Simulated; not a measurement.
# GaMoPd in the AlB2 type: electron–phonon coupling and resistivity, part 2 of 3

How good a conductor is GaMoPd in the AlB2 type when only phonons scatter, and how much computing does the answer need?

DFT PBE, scalar-relativistic, plane waves, PAW; PAW set soft_1.

So far. Step 2 (Rough relaxation): The largest force is now zero by symmetry and the largest stress component 0.14 GPa. Step 3 (Relaxation): The largest force is now zero by symmetry and the largest stress component 0.048 GPa. The relaxed cell has a = 4.368, c = 2.774 Å (conventional setting).

The structure was built from a prototype and need not be the compound's stable phase.

### 4. Relaxing tightly for phonons

No force is left; the cell is relaxed once more with another smearing and tight thresholds.

File input.yaml:

```yaml
crystal:
  lattice:
    - [4.3684055678, 0.0, 0.0]
    - [-2.1842027839, 3.7831501958, 0.0]
    - [0.0, 0.0, 2.7735834209]
  atoms:
    - { symbol: Mo, position: [0.0, 0.0, 0.0] }
    - { symbol: Ga, position: [0.3333333333, 0.6666666667, 0.5] }
    - { symbol: Pd, position: [0.6666666667, 0.3333333333, 0.5] }
kpoints:
  mp_grid: { grid: [9, 9, 9] }
hamiltonian:
  xc: pbe
  pseudopotentials: { kind: paw, paw: { folder: soft_1 } }
scf:
  occupations: { method: methfessel_paxton, width: 0.2 }
output:
  forces: true
  stress: true
  eigenvalues: true
relax:
  adjacent_minimum: "off"
  f_tol: 0.001
  max_steps: 60
  cell: { stress_tol: 0.01 }
```

Command:

```sh
> dft run input.yaml --threads 4 --pin off --max-ram 12288MiB --backend cpu --events-out ev --progress --plain --runs-dir out
```

Numbers of over 12 decimals in the logs are rounded to 6 here.

What it wrote:

```text
[the first part of the log is left out]
  E_vxc        = -451.586923  (∫ρ·V_xc dr)
  E_paw        = -9012.993028  (= ΣΔE_a)
  E_vpaw       = -991.250844  (= ΣTr[D̂ρ^β])
  E_aug_tail   = 0.000105  (compensation charges beyond the density's cutoff)
  E_ewald      = -5701.825314
  E_smearing   = -0.004938  (= −TS)
  E_closure    = -0.000000  (closes the sum)
  Σ components = -15712.213787   (vs F -15712.213787, Δ=0.00e0)
[...]
--- Stress (GPa, compression-positive) ---
       -0.001022       0.000000       0.000000
        0.000000      -0.001022       0.000000
       -0.000000       0.000000       0.001650
  P = ⅓ Tr σ = -0.0001 GPa (-0.001 kbar)
--- Band table (eV; the first three rows and the last of 60) ---
[...]
--- Relaxed structure (4 steps of the walk, 3 accepted, 1 SCFs on fresh bases) ---
[...]
cell:  # Å, volume = 45.7604 Å³
    - [4.375884, 4.151479836634587e-19, 2.726196046262909e-19]
    - [-2.187942, 3.789627, -1.3630980231314593e-19]
    - [1.7309134966134025e-19, 0, 2.759481]
  atoms:
    - { symbol: Mo, position: [0, 0, 0] }
    - { symbol: Ga, position: [0.333333, 0.666667, 0.5] }
    - { symbol: Pd, position: [0.666667, 0.333333, 0.5] }
```

Wall time 3.8 s (4 threads of AMD EPYC 9R45, shared host); peak memory 0.53 GiB; 14 s of CPU time.

Step by step:

```csv
step,energy less that of the first step (eV),largest force component (eV/Å),pressure (GPa),volume (Å³)
1,0.0000,0.0000,-0.19,45.84
2,-0.0006,0.0000,0.29,45.69
3,-0.0005,0.0000,-0.31,45.83
4,-0.0007,0.0000,0.00,45.76
5,-0.0006,0.0000,0.00,45.76
```

The log counts 1 steps on a newly chosen plane-wave basis, not all of them marked here; energy and pressure can jump at such steps. Relaxation step 3 was tried and not accepted.

```csv
"conventional cell, symmetrised",before,after,change
a (Å),4.368,4.376,+0.2 %
b (Å),4.368,4.376,+0.2 %
c (Å),2.774,2.759,-0.5 %
volume (Å³/atom),15.28,15.25,-0.2 %
```

The relaxed structure:

```cif
data_structure
_symmetry_space_group_name_H-M 'P 1'
_symmetry_Int_Tables_number 1
_cell_length_a 4.3759
_cell_length_b 4.3759
_cell_length_c 2.7595
_cell_angle_alpha 90.000
_cell_angle_beta 90.000
_cell_angle_gamma 120.000
_cell_volume 45.76
loop_
_atom_site_label
_atom_site_type_symbol
_atom_site_fract_x
_atom_site_fract_y
_atom_site_fract_z
_atom_site_occupancy
Mo1 Mo 0.00000 0.00000 0.00000 1
Ga2 Ga 0.33333 0.66667 0.50000 1
Pd3 Pd 0.66667 0.33333 0.50000 1
```

This step gave:

| Quantity | Value |
| --- | --- |
| pressure | -1.31e-4 GPa |
| volume per atom | 15.25 Å³/atom |

The largest force is now zero by symmetry and the largest stress component 0.0016 GPa, small enough for phonons.

### 5. Phonons by linear response: q 2×2×2, k 4×4×6

Before any scattering is computed, the phonons show whether the structure is a minimum.

File input.yaml:

```yaml
crystal:
  lattice:
    - [4.375884209, 0.0, 0.0]
    - [-2.1879421045, 3.7896268891, 0.0]
    - [0.0, 0.0, 2.7594806803]
  atoms:
    - { symbol: Mo, position: [0.0, 0.0, 0.0] }
    - { symbol: Ga, position: [0.3333333333, 0.6666666667, 0.5] }
    - { symbol: Pd, position: [0.6666666667, 0.3333333333, 0.5] }
kpoints:
  mp_grid: { grid: [4, 4, 6] }
hamiltonian:
  xc: pbe
  pseudopotentials: { kind: paw, paw: { folder: soft_1 } }
scf:
  occupations: { method: methfessel_paxton, width: 0.2 }
output:
  eigenvalues: true
phonons:
  method: dfpt
  qmesh: [2, 2, 2]
  temperatures: { t_max: 1000, t_step: 50 }
  qpath:
    path:
      - [[0.0, 0.0, 0.0], [0.5, 0.0, 0.0], [0.33333333, 0.33333333, 0.0], [0.0, 0.0, 0.0], [0.0, 0.0, 0.5], [0.5, 0.0, 0.5], [0.33333333, 0.33333333, 0.5], [0.0, 0.0, 0.5]]
      - [[0.5, 0.0, 0.5], [0.5, 0.0, 0.0]]
      - [[0.33333333, 0.33333333, 0.5], [0.33333333, 0.33333333, 0.0]]
    npoints: 10
```

What it wrote:

```text
[...]
Crystal: 3 atoms, lattice volume = 45.760 Å³
Basis set: ecut = 420 eV, 915 PW (Γ), exchange–correlation on 60×60×40 points (8 copies of the dense FFT grid, shifted against one another)
Bands: 27, of which v1, the nominal top of the filled ones, is band 23 counted from 1 (22 counted from 0)
Symmetry: 12 space group operations
k-points: 16 of 96 (time reversal used)
[...]
SCF iter   1: F=—  HF=-15718.748182 eV  |F-HF|=—  |Δ(HF+E_count)|=         —  Δρ=2.58e-1  dr2=4.94e1  ethr=3.10e-3  ⟨swp⟩=4.8  Hψ=1481  notcnv=0
[...]
SCF iter  12: F=-15712.217709 eV  HF=-15712.217709 eV  |F-HF|=0.00e0  |Δ(HF+E_count)|=  3.64e-12  S|Δr|=    0.00e0  Δρ=6.02e-8  dr2=1.48e-12  ethr=1.00e-12  ⟨swp⟩=5.7  Hψ=1840  notcnv=0
SCF 1 converged in 12 iterations: F = -15712.217709 eV  dr2 = 1.48e-12
[...]
phonons: the bands overlap, so this run is a metal and interpolates without the dipole-dipole term. If the crystal is really an insulator or semiconductor, its LO-TO splitting is missing
NSCF: frozen V_eff on 16 k-points
[...]
DFPT response loops at q = (0, 0, 0) (fractional): preconditioner auto → Kerker (q_TF=auto, 2.721 Å⁻¹) (partly filled bands, converged f_vac=0.000); β = 1.00, the filter's whole step (`scf.mixing.beta` (0.50) is not read by the response loops under this deck's `scf.mixing.preconditioner`; to damp them name `kerker` or `kerker_dos`, under which they read `scf.mixing.beta`, and type it under 1.00, their step now; both keys bind the ground state too); Broyden in place of MSR1
[...]
SCF converged after 12 iterations
Stability not checked: this state was not tested for a lower state beside it, because cold or Methfessel-Paxton smearing, or corrected tetrahedra, fill the levels in a way that the test cannot read (fill_not_monotonic; see scf.lower_state_search)
Free energy (F): -15712.217709 eV
[...]
Internal energy: -15712.218111 eV  (E = F + TS)
E sigma→0 (E₀):  -15712.217809 eV
Entropy (-TS):   0.000403 eV (0.134 meV/atom)
Fermi energy:    17.997109 eV
[...]
--- Band table (eV; the first three rows and the last of 16) ---
  k-point 0: bands = [... 19 lower, 15.5279, 15.6408, 15.6408, 19.5346, 19.5346, 20.4391, 22.7058, 22.7058]
  k-point 1: bands = [... 19 lower, 16.1785, 16.5521, 16.5521, 18.6396, 18.6396, 20.7275, 23.6137, 23.8765]
  k-point 2: bands = [... 19 lower, 17.3574, 17.3574, 17.9033, 18.1094, 18.1094, 21.0243, 21.6748, 23.3694]
  k-point 15: bands = [... 19 lower, 15.9234, 16.8282, 16.8960, 18.0048, 18.7877, 20.5670, 21.1292, 21.9732]
--- Phonons (Γ-DFPT): 6 representative perturbations + reference (Σ response iterations 20) ---
  ASR residual: 9.351e-5 → 0.000e0 eV/Å²; symmetrization residual: 1.327e-5 eV/Å²
  ASR residual per site (eV/Å²): 3.91e-5 1.38e-5 9.35e-5
  Γ frequencies (cm⁻¹): 0.00 0.00 0.00 70.03 138.64 167.68 167.68 235.99 235.99
--- Phonons (arbitrary-q DFPT): 4 irreducible q on the 2×2×2 mesh ---
  q = [0.0000, 0.0000, 0.0000] (star 1, of the zone-centre solve; hermiticity 2.54e-6, symmetrization 3.53e-12): -0.00 -0.00 -0.00 70.03 138.64 167.68 167.68 235.99 235.99
  q = [0.0000, 0.0000, -0.5000] (star 1, 6 solved perturbations in 132 linear systems a pass and spin channel, the states on 28 of 96 k-point pairs; hermiticity 1.56e-6, symmetrization 5.57e-9): 105.38 111.31 111.31 148.04 189.31 189.31 212.42 225.83 225.83
  q = [0.0000, -0.5000, 0.0000] (star 3, 9 solved perturbations on 28 of 96 k-point pairs; hermiticity 2.18e-6, symmetrization 1.25e-13): 49.55 70.71 87.42 110.02 112.60 122.73 161.17 214.13 249.42
[...]
sum rule: each row above includes the acoustic sum rule's correction from the zone centre's row sums; it moved no ω² by more than (0.49 cm⁻¹)²
  mesh force constants: q→R imaginary residual 1.55e-17; ASR residual 9.351e-5 → 0.000e0 eV/Å²; symmetrization residual 1.066e-14 eV/Å²
  interpolated dispersion: 93 rows × 9 modes
  density of states and harmonic sums: on the 16×16×22 q-mesh, interpolated from the force constants of a 2×2×2 supercell (no non-analytic term)
  largest difference from the sums on the solved wave vectors: F 6.46e-2 eV, S 9.68e-5 and C_V 3.23e-5 eV/K
  zero-point energy: 0.082733 eV/cell   skipped modes (ω ≤ 0): 3   left out of the sums: 5.92e-5 of the cell's modes: C_V's classical limit lies that fraction below 3 k_B per atom; for a crystal, a wire or a layer, F and S can be off by more, and a phonons.interpolated_qmesh denser along its periods is the remedy for the sampling
```

It took 14 s on 4 threads; peak memory 0.61 GiB.

This step gave:

```yaml
zero_point_energy: 0.08273 eV/cell
share_of_imaginary_modes_in_the_plain_interpolation_between_solved_wavevectors: 0
highest_frequency_solved_or_plainly_interpolated: 249.4 cm⁻¹
debye_temperature_second_moment: 295 K
```

Solved on the 2×2×2 mesh alone; all other wavevectors are interpolated. The phonon branches at the labelled points (cm⁻¹):

```csv
point,branch 1,branch 2,branch 3,branch 4,branch 5,branch 6,branch 7,branch 8,branch 9
Γ,0,0,0,70,139,168,168,236,236
M,50,71,87,110,113,123,161,214,249
K,57,69,85,102,108,112,188,213,241
Γ,0,0,0,70,139,168,168,236,236
A,105,111,111,148,189,189,212,226,226
L,60,96,152,158,161,185,205,210,232
H,66,98,154,162,168,185,190,199,239
A,105,111,111,148,189,189,212,226,226
jump to L,60,96,152,158,161,185,205,210,232
M,50,71,87,110,113,123,161,214,249
jump to H,66,98,154,162,168,185,190,199,239
K,57,69,85,102,108,112,188,213,241
```

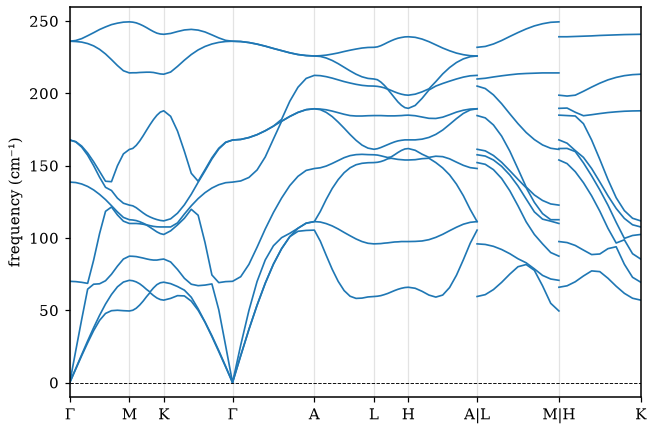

Phonon branches along the path.

Lowest modes at the softest wavevector of the mesh. Modes at q = (0.000, 0.500, 0.000), with each element's share of the kinetic energy:

```csv
mode,frequency (cm⁻¹),Mo %,Ga %,Pd %
1,49.5,16,54,30
2,70.7,15,23,62
3,87.4,7,44,49
4,110.0,34,28,38
5,112.6,77,2,21
6,122.7,72,27,1
```

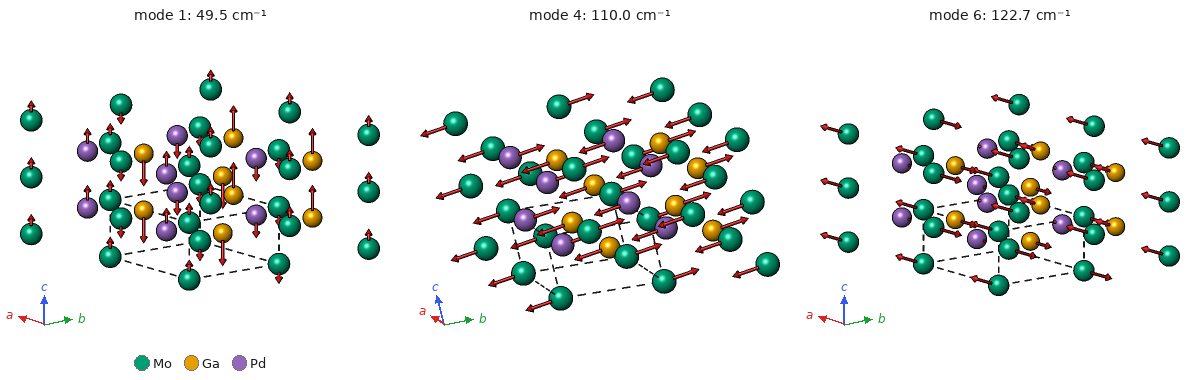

Displacement patterns of modes 1, 4 and 6 at q = (0.000, 0.500, 0.000); arrows are exaggerated. 2×2×2 cells are drawn. Some periodic images of atoms are drawn too.

Among the solved wavevectors the lowest mode, translations apart, is 49.5 cm⁻¹, so these are real on this k mesh.

### 6. Resistivity: q 2×2×2, k 4×4×6, scattering 8×8×12

The cheapest meshes give a first estimate and the cost of a run.

input.yaml: that of step 5 with these lines changed.

```diff
@@ -28 +28,6 @@
     npoints: 10
+  electrical_resistivity:
+    mesh: [8, 8, 12]
+    temperatures: [20.0, 50.0, 77.0, 100.0, 150.0, 200.0, 300.0, 400.0, 600.0, 800.0]
+  superconductivity: { mesh: [8, 8, 12], eliashberg_equations: false }
+  electron_occupations: "off"
```

What it wrote:

```text
[...]
Crystal: 3 atoms, lattice volume = 45.760 Å³
Basis set: ecut = 420 eV, 915 PW (Γ), exchange–correlation on 60×60×40 points (8 copies of the dense FFT grid, shifted against one another)
Bands: 27, of which v1, the nominal top of the filled ones, is band 23 counted from 1 (22 counted from 0)
Symmetry: 12 space group operations
k-points: 16 of 96 (time reversal used)
[...]
SCF iter   1: F=—  HF=-15718.748182 eV  |F-HF|=—  |Δ(HF+E_count)|=         —  Δρ=2.58e-1  dr2=4.94e1  ethr=3.10e-3  ⟨swp⟩=4.8  Hψ=1481  notcnv=0
[...]
SCF iter  12: F=-15712.217709 eV  HF=-15712.217709 eV  |F-HF|=0.00e0  |Δ(HF+E_count)|=  3.64e-12  S|Δr|=    0.00e0  Δρ=6.02e-8  dr2=1.48e-12  ethr=1.00e-12  ⟨swp⟩=5.7  Hψ=1840  notcnv=0
SCF 1 converged in 12 iterations: F = -15712.217709 eV  dr2 = 1.48e-12
[...]
SCF iter   1: F=—  HF=-15718.748182 eV  |F-HF|=—  |Δ(HF+E_count)|=         —  Δρ=2.58e-1  dr2=4.94e1  ethr=3.10e-3  ⟨swp⟩=4.8  Hψ=1481  notcnv=0
[...]
SCF iter  12: F=-15712.217709 eV  HF=-15712.217709 eV  |F-HF|=0.00e0  |Δ(HF+E_count)|=  3.64e-12  S|Δr|=    0.00e0  Δρ=5.98e-8  dr2=1.46e-12  ethr=1.00e-12  ⟨swp⟩=2.8  Hψ=936  notcnv=0
SCF 2 converged in 12 iterations: F = -15712.217709 eV  dr2 = 1.46e-12
[...]
SCF converged after 12 iterations
[...]
Free energy (F): -15712.217709 eV
[...]
Internal energy: -15712.218111 eV  (E = F + TS)
E sigma→0 (E₀):  -15712.217809 eV
Entropy (-TS):   0.000403 eV (0.134 meV/atom)
Fermi energy:    17.997109 eV
[...]
--- Band table (eV; the first three rows and the last of 16) ---
  k-point 0: bands = [... 19 lower, 15.5279, 15.6408, 15.6408, 19.5346, 19.5346, 20.4391, 22.7058, 22.7058]
  k-point 1: bands = [... 19 lower, 16.1785, 16.5521, 16.5521, 18.6396, 18.6396, 20.7275, 23.6137, 23.8765]
  k-point 2: bands = [... 19 lower, 17.3574, 17.3574, 17.9033, 18.1094, 18.1094, 21.0243, 21.6748, 23.3694]
  k-point 15: bands = [... 19 lower, 15.9234, 16.8282, 16.8960, 18.0048, 18.7877, 20.5670, 21.1292, 21.9732]
[...]
ASR residual: 7.457e-5 → 0.000e0 eV/Å²; symmetrization residual: 4.181e-7 eV/Å²
  ASR residual per site (eV/Å²): 1.88e-5 1.71e-5 7.46e-5
  Γ frequencies (cm⁻¹): 0.00 0.00 0.00 70.03 138.64 167.68 167.68 235.99 235.99
--- Phonons (arbitrary-q DFPT): 4 irreducible q on the 2×2×2 mesh ---
[...]
interpolated dispersion: 93 rows × 9 modes
[...]
--- Electrical resistivity: potentials and phonons of a 2×2×2 supercell ---
  scattering by harmonic phonons alone, with no dipole-dipole term; scattering by other electrons, impurities, surfaces and spin disorder is left out, and so is spin–orbit coupling
  the resistivity is that of a variational response, whose dependence on the energy is improved iteratively
  at the Fermi level of each mesh (of a tensor a third of its trace):
           mesh   spin    states/(eV spin)  plasma energy (eV)         λ      λ_tr    ħω_log (meV)
         8×8×12                     1.9630              4.3081    0.9731    0.9845          12.112
          4×4×6                     2.0754              4.0373    0.9061    0.9658          12.337
  resistivity on the deck's mesh, µΩ·cm:
     T (K)       trace/3  mesh converged            xx            yy            zz    lowest order   relaxation time
     20.00     2.2239e-1              no     2.2306e-1     2.2306e-1     2.2104e-1       4.2541e-1         2.2332e-1
     50.00      4.5667e0              no      4.6058e0      4.6058e0      4.4885e0        5.5117e0          4.3928e0
     77.00      1.0669e1              no      1.0895e1      1.0895e1      1.0218e1        1.1897e1          1.0353e1
    100.00      1.6158e1              no      1.6604e1      1.6604e1      1.5265e1        1.7579e1          1.5775e1
    150.00      2.7889e1              no      2.8822e1      2.8822e1      2.6022e1        2.9857e1          2.7401e1
    200.00      3.9167e1              no      4.0512e1      4.0512e1      3.6479e1        4.1864e1          3.8576e1
    300.00      6.0745e1              no      6.2611e1      6.2611e1      5.7013e1        6.5289e1          5.9946e1
    400.00      8.1568e1              no      8.3551e1      8.3551e1      7.7603e1        8.8286e1          8.0595e1
    600.00      1.2118e2              no      1.2221e2      1.2221e2      1.1912e2        1.3309e2          1.1994e2
    800.00      1.5710e2              no      1.5610e2      1.5610e2      1.5911e2        1.7523e2          1.5564e2
  mean free path at 20 K (of a tensor a third of its trace): 781 nm by what each carries, 430 by the Fermi surface alone
  Hall coefficient in a weak field at 20 K (a third of the trace): 5.179e-11 m³/C (how far it moves between the two finest meshes is not known); by each state's relaxation time: 4.690e-11 m³/C; by a constant relaxation time: -3.832e-12 m³/C
[...]
the resistivity times a path that all electrons share, by the Fermi surface of the deck's mesh alone (a third of the trace): 9.573e-16 Ω·m²
  not converged in the mesh (λ; λ_tr; the resistivity at 20 K by 24.47 %; the resistivity at 50 K by 24.32 %; the resistivity at 77 K by 22.44 %; the resistivity at 100 K by 21.77 %; the resistivity at 150 K by 21.56 %; the resistivity at 200 K by 22.08 %; the resistivity at 300 K by 22.73 %; the resistivity at 400 K by 22.26 %; the resistivity at 600 K by 19.62 %; the resistivity at 800 K by 16.52 %): between neighb [...]
  vibrations of 8 cells: unjudged by the run; compare a larger repeat
  the changes of the potential over all sites missed a rigid shift's by 0.00 % (the site terms' by 0.02 %)
  between the force constants' wavevectors the phonons are obtained by Fourier interpolation alone: phonons.electron_occupations is off
--- Superconductivity: potentials and phonons of a 2×2×2 supercell ---
  pairing by harmonic phonons, in the closed forms alone; spin fluctuations are left out, and so is spin–orbit coupling
           mesh         λ    ħω_log (meV)  μ* declared at (meV)
         8×8×12    0.9731          12.112               14.359
          4×4×6    0.9061          12.337               14.620
  λ by the species' shares of the modes' patterns: Mo 0.4127, Ga 0.2403, Pd 0.3200
  transition temperature on the deck's mesh (K), isotropic and anisotropic, restricted to the Fermi surface (FSR) and over the full bandwidth (FBW), and the last with the density of states resolved in a narrower window:
        μ*   McMillan   Allen–Dynes      iso. FSR      iso. FBW    aniso. FSR    aniso. FBW  narrow window
      0.08     10.322        11.034             -             -             -             -              -
      0.10      9.379         9.966             -             -             -             -              -
      0.12      8.455         8.938             -             -             -             -              -
      0.13      8.002         8.439             -             -             -             -              -
      0.14      7.555         7.951             -             -             -             -              -
      0.16      6.683         7.006             -             -             -             -              -
      0.20      5.043         5.253             -             -             -             -              -
  not judged without the Eliashberg equations: between neighbouring meshes, the two finest first, λ moves by 6.88 %
  vibrations of 8 cells: unjudged by the run; compare a larger repeat
[...]
```

It took 30 s on 4 threads; peak memory 0.73 GiB; 1.8 min of CPU time.

This step gave:

- resistivity at 300 K: 60.75 μΩ cm, mean of the axes
- coupling constant λ: 0.9731
- density of states at the Fermi level: 1.963 states/eV a spin and cell
- log mean phonon energy ħω_log: 12.11 meV
- transport coupling constant λ_tr: 0.876, 0.876, 1.201 (xx, yy, zz)
- Drude plasma energy: 4.051, 4.051, 4.78 eV (xx, yy, zz)
- resistivity times mean free path: 11.13, 11.13, 6.453 × 10⁻¹⁶ Ω m² (xx, yy, zz)
- second-moment phonon energy ħω₂: 14.36 meV

Resistivity, by row:

```csv
T (K),ρ_xx (μΩ cm),ρ_yy,ρ_zz,"ρ by Ziman's lowest order, mean","ρ by relaxation times, mean",within 2 % of the coarser mesh
20,0.2231,0.2231,0.221,0.4254,0.2233,no
50,4.606,4.606,4.489,5.512,4.393,no
77,10.89,10.89,10.22,11.9,10.35,no
100,16.6,16.6,15.26,17.58,15.78,no
150,28.82,28.82,26.02,29.86,27.4,no
200,40.51,40.51,36.48,41.86,38.58,no
300,62.61,62.61,57.01,65.29,59.95,no
400,83.55,83.55,77.6,88.29,80.6,no
600,122.2,122.2,119.1,133.1,119.9,no
800,156.1,156.1,159.1,175.2,155.6,no
```

By its own test the run is not converged in the mesh. λ = 0.973 and 60.8 μΩ cm at 300 K. The run's own test puts 23 % between its two finest meshes on the component of the resistivity at 300 K that moves most, so it is not converged.

[end of part 2 of 3]

[Logs are printed without paths, hosts, clocks, repeated set-up lines and the standing remarks that a program may print on its own settings, such as how far it seeks lower states.]

[Hosts, paths, dates, database ids (printed as entryN), source tags and the programs' standing remarks are cut or masked in the printed files.]
